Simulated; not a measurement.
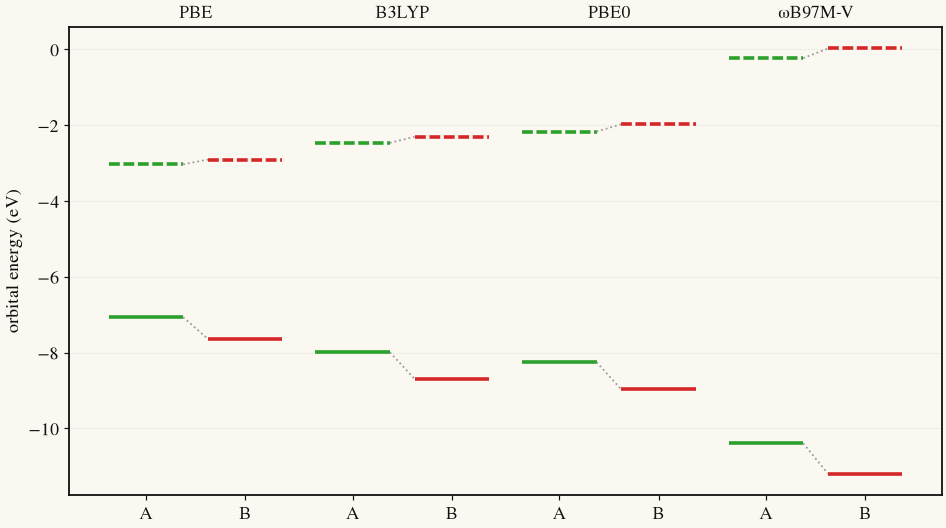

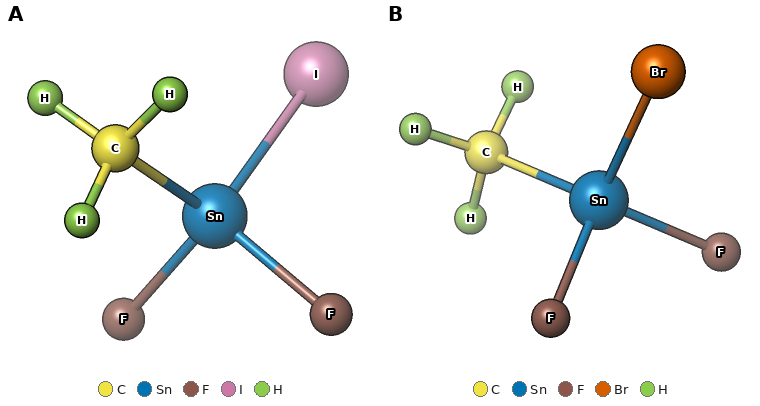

One change: A, CH₃F₂ISn (SMILES [CH3][Sn]([F])([F])[I]), becomes B, CH₃BrF₂Sn (SMILES [CH3][Sn]([F])([F])[Br]). I on Sn is replaced by Br. HOMO (solid) and LUMO (dashed) computed in def2-TZVPP at PBE0-D4/def2-TZVP geometries, both minima by their frequencies, gas phase. Empty levels above zero depend strongly on the basis.

> What does the change do to HOMO and LUMO?

PBE: the HOMO falls by 0.58 eV, the LUMO rises by 0.12 eV, and the separation goes from 4.03 to 4.73 eV. B3LYP: the HOMO falls by 0.70 eV, the LUMO rises by 0.16 eV, and the separation goes from 5.53 to 6.39 eV. PBE0: the HOMO falls by 0.72 eV, the LUMO rises by 0.19 eV, and the separation goes from 6.09 to 7.00 eV. ωB97M-V: the HOMO falls by 0.80 eV, the LUMO rises by 0.26 eV, and the separation goes from 10.16 to 11.22 eV.

> Do the functionals agree on the effect?

They agree on the direction for both levels; the HOMO shift lies between −0.80 and −0.58 eV and the LUMO shift between 0.12 and 0.26 eV, while the separations themselves differ by up to 6.5 eV between functionals.

Caveats: core potentials past krypton; spin-orbit coupling is left out, and with Sn and I it can shift these values.
